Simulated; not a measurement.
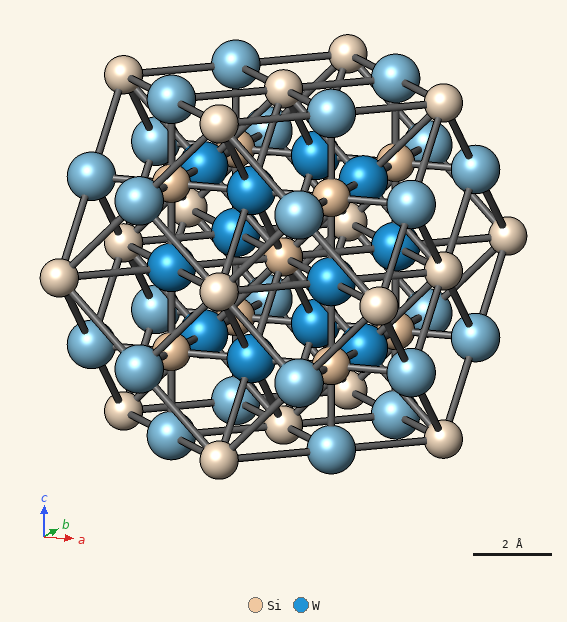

The structure as given in the input (ball-and-stick view of the cell of the calculation, seen slightly off an axis; neighbours outside the cell are drawn fainter).

## Run report: W3Si2, single-point calculation

System: W3Si2 (Pm-3m, 5 atoms in the cell).
Method: DFT, PBE, plane waves, PAW, no spin polarisation.

The structure was made by a generator, so it may or may not be a known phase.

The program's output
```
Engine: dft, x86_64-unknown-linux-gnu
Pseudopotentials: kind: paw
Pseudopotential: Si, paw, valence charge 4, recommended cutoff 460 eV (normal), Si.paw
Pseudopotential: W, paw, valence charge 28, recommended cutoff 760 eV (normal), W.paw
Functional definition: PBE
  parameter kappa = 0.804
  parameter beta = 0.06672455060314922
  exchange = pbe_x(kappa = kappa, mu = beta*pi^2/3)
  correlation = pbe_c(beta = beta)
Crystal: 5 atoms, lattice volume = 89.120 Å³
Basis set: ecut = 760 eV, 4169 PW (Γ), exchange–correlation on 90×90×90 points (8 copies of the dense FFT grid, shifted against one another)
Bands: 56, of which v1, the nominal top of the filled ones, is band 46 counted from 1 (45 counted from 0)
Symmetry: 48 space group operations
Space group: Pm-3m (ITA 221), of the structure as read, at distance tolerance 4.5e-5 Å
k-points: 35 of 512
Non-local potential: Si, projectors of the file, l = 0: 2, l = 1: 3, l = 2: 1
Non-local potential: W, projectors of the file, l = 0: 3, l = 1: 3, l = 2: 2, l = 3: 3
PAW form: soft (Blöchl's): semilocal exchange-correlation on the pseudo side does not see the compensation charge
PAW one-centre angular grid: Si, 110 points (default); XC on 64 Gauss nodes
PAW one-centre angular grid: W, 590 points (default); XC on 64 Gauss nodes
Initial density: superposition of atomic densities (chi_scale 0.1, normalization cell, long waves kept (reshape's long-wave potential 0.00 eV rms))
Initial wavefunctions: pseudopotential atomic-orbital guess
Functional: x = pbe(κ = 0.804, μ = 0.2195149727645171), c = pbe(β = 0.06672455060314922)
SCF iter   1: F=—  HF=-54910.538028 eV  |F-HF|=—  |Δ(HF+E_count)|=         —  Δρ=7.95e-2  dr2=1.09e1  ethr=1.00e-1  ⟨swp⟩=4.5  Hψ=4942  notcnv=0
preconditioner: auto → Kerker (q_TF=auto, 2.743 Å⁻¹)  [metal: Δε(μ)=0.094 eV  Ē_g=21.064 eV  σ=0.100 eV  W_gap=0.46  n_scr=26 (ndim 8)  ℏωp=32.4 eV  f_vac=0.000  D(μ)=1.96/eV (n_scr^D=18)]
SCF iter   2: F=—  HF=-54908.816829 eV  |F-HF|=—  |Δ(HF+E_count)|=    1.72e0  Δρ=4.86e-2  dr2=4.40e0  ethr=1.18e-2  ⟨swp⟩=3.3  Hψ=4371  notcnv=0  defer=3
iter 3 solved again at ethr=4.45e-5 eV; its pass at ethr=4.78e-3 eV (dr2=4.10e-2 eV) is discarded
SCF iter   3: F=—  HF=-54907.656270 eV  |F-HF|=—  |Δ(HF+E_count)|=    1.16e0  Δρ=9.69e-3  dr2=4.08e-2  ethr=4.45e-5  ⟨swp⟩=4.1  Hψ=10080  notcnv=0  defer=5
SCF iter   4: F=—  HF=-54907.628807 eV  |F-HF|=—  |Δ(HF+E_count)|=   2.75e-2  Δρ=4.51e-3  dr2=1.94e-2  ethr=4.44e-5  ⟨swp⟩=3.2  Hψ=4830  notcnv=0  defer=4
SCF iter   5: F=—  HF=-54907.623724 eV  |F-HF|=—  |Δ(HF+E_count)|=   5.08e-3  Δρ=1.26e-3  dr2=2.48e-3  ethr=2.10e-5  ⟨swp⟩=3.1  Hψ=3799  notcnv=0  defer=2
SCF iter   6: F=—  HF=-54907.622984 eV  |F-HF|=—  |Δ(HF+E_count)|=   7.40e-4  Δρ=4.79e-4  dr2=2.98e-4  ethr=2.69e-6  ⟨swp⟩=3.1  Hψ=3810  notcnv=0  defer=2
SCF iter   7: F=—  HF=-54907.622769 eV  |F-HF|=—  |Δ(HF+E_count)|=   2.15e-4  Δρ=1.31e-4  dr2=1.18e-5  ethr=3.24e-7  ⟨swp⟩=3.7  Hψ=4309  notcnv=0  defer=2
SCF iter   8: F=—  HF=-54907.622768 eV  |F-HF|=—  |Δ(HF+E_count)|=   6.74e-7  Δρ=4.51e-5  dr2=2.00e-6  ethr=1.28e-8  ⟨swp⟩=4.0  Hψ=5535  notcnv=0  defer=1
SCF iter   9: F=—  HF=-54907.622768 eV  |F-HF|=—  |Δ(HF+E_count)|=   4.09e-7  Δρ=1.28e-5  dr2=1.17e-7  ethr=2.17e-9  ⟨swp⟩=3.1  Hψ=3959  notcnv=0  defer=1
SCF iter  10: F=-54907.622768 eV  HF=-54907.622768 eV  |F-HF|=5.46e-9  |Δ(HF+E_count)|=   1.74e-8  Δρ=2.40e-6  dr2=4.28e-9  ethr=1.27e-10  ⟨swp⟩=4.0  Hψ=5310  notcnv=0
SCF 1 converged in 10 iterations: F = -54907.622768 eV  dr2 = 4.28e-9
  Residual-converged pass: ⟨swp⟩=3.0  Hψ=4432  notcnv=0  max |occ|·‖R‖ = 6.6e-6 eV (tolerance 6.7e-6 eV)  dr2=4.29e-9  dr2_onsite=2.73e-9  max |Δocc| = 3.6e-8
  greatest PAW one-centre occupation: 0.998 electrons in one spin orbital (limit 2), on the W atom at site 2 (counted from 0), in its partial waves of l = 3
```

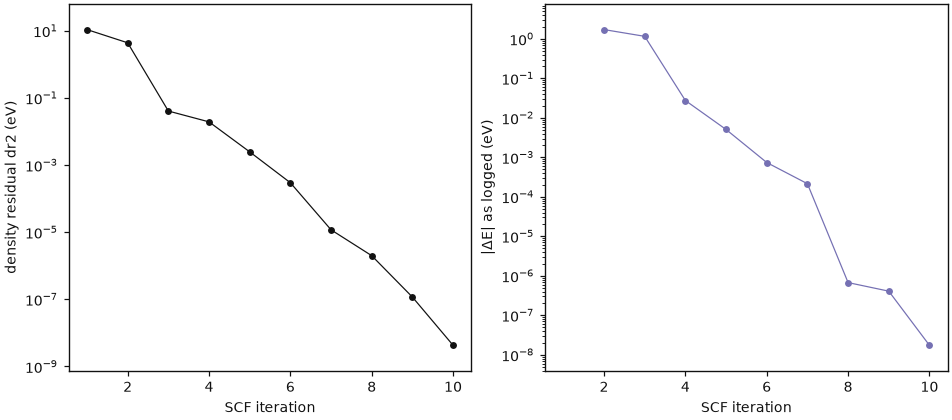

Convergence of the self-consistent field: density residual dr2 and size of the energy change against the SCF iteration. The residual falls at every step.

```
SCF converged after 10 iterations
Free energy (F): -54907.622768 eV
Harris-Foulkes:  -54907.622768 eV  (|F-HF|=5.46e-9)
Internal energy: -54907.608816 eV  (E = F + TS)
E sigma→0 (E₀):  -54907.615792 eV
Entropy (-TS):   -0.013952 eV (-2.790 meV/atom)
Fermi energy:    17.396911 eV
--- Per-component energies (eV) ---
  E_band       = -807.587825
  E_kinetic    = 2408.004789
  E_local      = -33092.844666  (includes V_loc(G=0)·N_el)
  E_nonlocal   = 5031.368024
  E_hartree    = 11350.308426
  E_xc         = -952.638073
  E_vxc        = -1040.979508  (∫ρ·V_xc dr)
  E_paw        = -23555.888765  (= ΣΔE_a)
  E_vpaw       = 3186.236404  (= ΣTr[D̂ρ^β])
  E_aug_tail   = -0.000003  (compensation charges beyond the density's cutoff)
  E_ewald      = -16095.918547
  E_smearing   = -0.013952  (= −TS)
  E_closure    = -0.000000  (closes the sum)
  Σ components = -54907.622768   (vs F -54907.622768, Δ=0.00e0)
--- Forces (eV/Å), atoms counted from 1 ---
  atom   1  Si    -0.00000000    -0.00000000     0.00000000
  atom   2  Si    -0.00000000     0.00000000     0.00000000
  atom   3  W      0.00000000    -0.00000000     0.00000000
  atom   4  W      0.00000000     0.00000000    -0.00000000
  atom   5  W      0.00000000    -0.00000000    -0.00000000
  max |Σ_I F_I| component: 3.50e-28 eV/Å
--- Stress (GPa, compression-positive) ---
        0.048908      -0.000000       0.000000
       -0.000000       0.048908       0.000000
        0.000000       0.000000       0.048908
  P = ⅓ Tr σ = 0.0489 GPa (0.489 kbar)
--- Band table (eV; the first three rows and the last of 35) ---
  k-point 0: bands = ["-56.5485", "-56.5205", "-56.5205", "-20.9520", "-20.9520", "-20.9520", "-20.7581", "-20.7581", "-20.7581", "-20.6458", "-20.6458", "-20.6458", "-10.8941", "-10.8941", "-10.8941", "-10.8913", "-10.8913", "-10.8913", "-10.8320", "-10.8222", "-10.8222", "-10.7828", "-10.7828", "-10.7828", "-10.7283", "-10.7283", "-10.7283", "-10.7233", "-10.7233", "-10.7233", "-10.7035", "-10.7035", "-10.7035", "5.8623", "9.0350", "13.7754", "13.7754", "13.7754", "14.3944", "14.3944", "15.4525", "15.4525", "15.4525", "17.4416", "17.4416", "17.8415", "17.8415", "17.8415", "18.1634", "18.9501", "18.9501", "18.9501", "20.4381", "20.7315", "20.7315", "20.7315"]
  k-point 1: bands = ["-56.5475", "-56.5213", "-56.5204", "-20.9455", "-20.9455", "-20.9420", "-20.7600", "-20.7600", "-20.7586", "-20.6592", "-20.6507", "-20.6507", "-10.8941", "-10.8940", "-10.8940", "-10.8914", "-10.8914", "-10.8913", "-10.8317", "-10.8225", "-10.8222", "-10.7828", "-10.7828", "-10.7828", "-10.7283", "-10.7281", "-10.7281", "-10.7235", "-10.7235", "-10.7234", "-10.7037", "-10.7035", "-10.7035", "6.0036", "9.1067", "13.8117", "13.8117", "13.8183", "13.8867", "14.5458", "15.3018", "15.3018", "15.4255", "16.6502", "17.4529", "17.7350", "17.8335", "17.8335", "18.2864", "19.1113", "19.1113", "20.0103", "20.2115", "20.7321", "20.8774", "20.8774"]
  k-point 2: bands = ["-56.5448", "-56.5238", "-56.5204", "-20.9282", "-20.9282", "-20.9128", "-20.7659", "-20.7659", "-20.7596", "-20.6966", "-20.6627", "-20.6627", "-10.8941", "-10.8936", "-10.8936", "-10.8917", "-10.8917", "-10.8912", "-10.8308", "-10.8235", "-10.8222", "-10.7828", "-10.7828", "-10.7828", "-10.7283", "-10.7276", "-10.7276", "-10.7241", "-10.7241", "-10.7236", "-10.7042", "-10.7036", "-10.7036", "6.3973", "9.2586", "12.9683", "13.9172", "13.9172", "13.9297", "14.7254", "14.9783", "14.9801", "14.9801", "16.2185", "17.4761", "17.4802", "17.6811", "17.6811", "18.5134", "19.5452", "19.6834", "19.6834", "20.7335", "21.1851", "21.1851", "21.3699"]
  k-point 34: bands = ["-56.5292", "-56.5292", "-56.5292", "-21.1109", "-20.9035", "-20.9035", "-20.9035", "-20.6624", "-20.6624", "-20.6624", "-20.6586", "-20.6586", "-10.8947", "-10.8947", "-10.8947", "-10.8906", "-10.8906", "-10.8906", "-10.8255", "-10.8255", "-10.8255", "-10.7874", "-10.7874", "-10.7728", "-10.7333", "-10.7333", "-10.7333", "-10.7186", "-10.7186", "-10.7186", "-10.7131", "-10.7007", "-10.7007", "9.7204", "10.7840", "10.7840", "10.7840", "10.7876", "14.8444", "14.8444", "14.8444", "16.3539", "16.3539", "16.3539", "16.4926", "16.4926", "16.4926", "18.4771", "18.6080", "18.6080", "20.3018", "20.3018", "20.3018", "21.7947", "21.7947", "21.7947"]
```

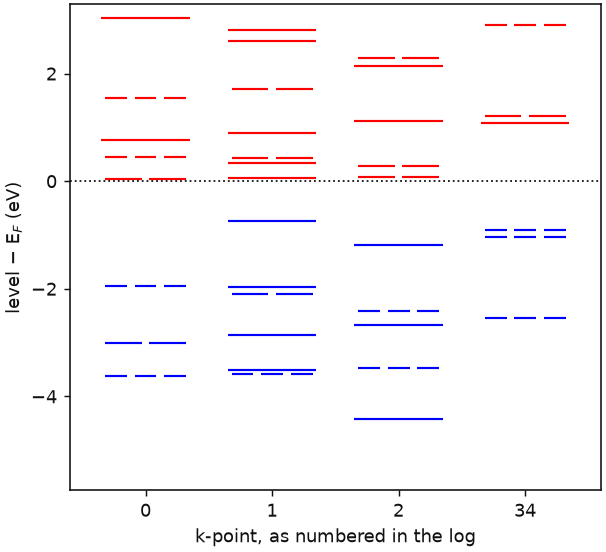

Kohn–Sham levels near the Fermi level (dotted) at the few k-points that the log prints; levels within 0.02 eV of each other stand side by side. The system is metallic on the full mesh.

This output came from the following input.

The input
```yaml
crystal:
  lattice:
    - [4.4667581908, 0.0, 0.0]
    - [0.0, 4.4667581908, 0.0]
    - [0.0, 0.0, 4.4667581908]
  atoms:
    - { symbol: Si, position: [0.5, 0.5, 0.5] }
    - { symbol: Si, position: [0.0, 0.0, 0.0] }
    - { symbol: W, position: [0.5, 0.0, 0.0] }
    - { symbol: W, position: [0.0, 0.5, 0.0] }
    - { symbol: W, position: [0.0, 0.0, 0.5] }
kpoints:
  mp_grid: { grid: [8, 8, 8] }
hamiltonian:
  xc: pbe
  pseudopotentials: { kind: paw, source: dft }
scf:
  occupations: { method: gaussian, width: 0.1 }
  eigensolver: { kind: davidson }
output:
  forces: true
  eigenvalues: true
  stress: true
```

Run as:
```bash
dft run input.yaml --threads 1 --pin off --max-ram 2560MiB --backend cpu --events-out ev --progress --plain --runs-dir out
```

Summary

| quantity | value |
| --- | --- |
| outcome | converged |
| space group (tolerance 0.01 Å) | Pm-3m (221) |
| electrons treated | 92 |
| free energy | −54907.6228 eV |
| Fermi energy | 17.397 eV |
| gap on the k-point mesh | none (metallic) |
| pressure | 0.05 GPa |
| largest force (length of the vector) | under 0.001 eV/Å |
| hardware | 1 thread of Intel Xeon @ 2.50GHz (Skylake/Cascade Lake), 128 GiB of memory available, shared host |
| wall time | 35 s |
| peak memory | 0.63 GiB |

Notes

Settings chosen away from the usual ones: scf.eigensolver.kind set to davidson; hamiltonian.pseudopotentials set to {"kind": "paw", "source": "dft"}; basis.ecutwfc removed. Spin–orbit coupling is left out, which matters for W.
